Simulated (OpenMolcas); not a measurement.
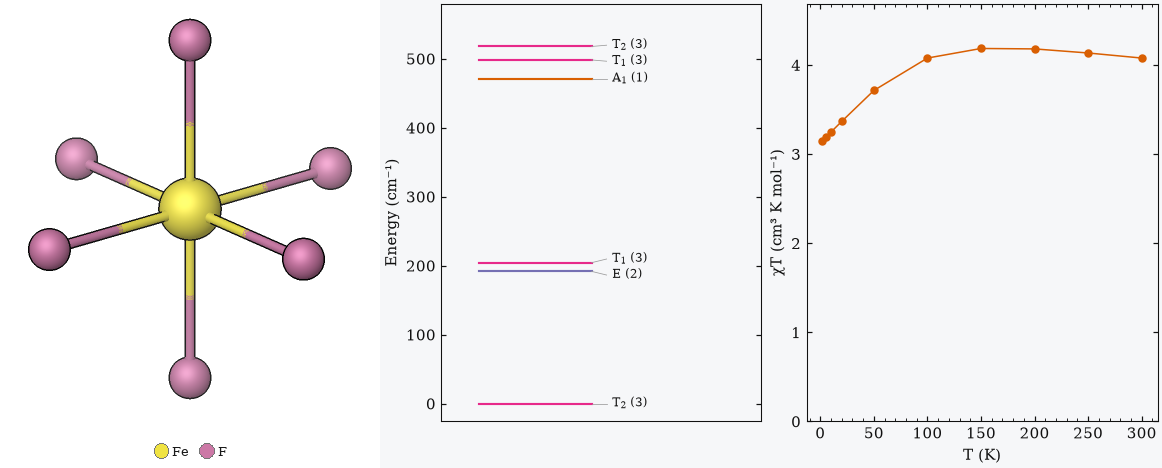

Fe²⁺ (3d⁶) as a dopant in LiF, a cluster with its 6 nearest F⁻ at 2.109 Å (octahedron) embedded in model potentials and point charges; the geometry was set, not optimised, and its levels and susceptibility. Labels give the representation in O, Td, D4 or D3 as the site allows (double group for half-integer spin) where it could be assigned and, in brackets, the degeneracy; spin-free states, where drawn, share the zero of the spin-orbit levels. The calculation used state-averaged CASSCF, active space 6 electrons in the shell 3d, basis ANO-RCC-VDZP on all atoms, DKH2 scalar Hamiltonian, spin-orbit coupling by RASSI with atomic mean-field integrals (OpenMolcas). Powder susceptibility by Van Vleck's formula.

Q: What does the figure show?

A: The ground level is T₂, 3-fold degenerate, 100 % from states of spin multiplicity 5. The next level lies at 192 cm⁻¹ (E). χT is 3.15 cm³ K mol⁻¹ at 2 K and 4.08 at 300 K, an effective moment of 5.71 μB. The active orbitals hold 95 to 98 % metal character (Löwdin), and the Mulliken charge of the metal is +1.36.

Known limits: small active space favours high spin, ground spin may be wrong; the geometry is set by hand, with no relaxation and no charge compensation.

Run time: the OpenMolcas run behind this (19 atoms in its input) took 33 s of wall time on one thread of Arm Neoverse V1. The command was `OMP_NUM_THREADS=1 MOLCAS_MEM=2457 MOLCAS_PROJECT=a pymolcas a.inp > a.log`. The host was shared with other jobs, which can slow a run.
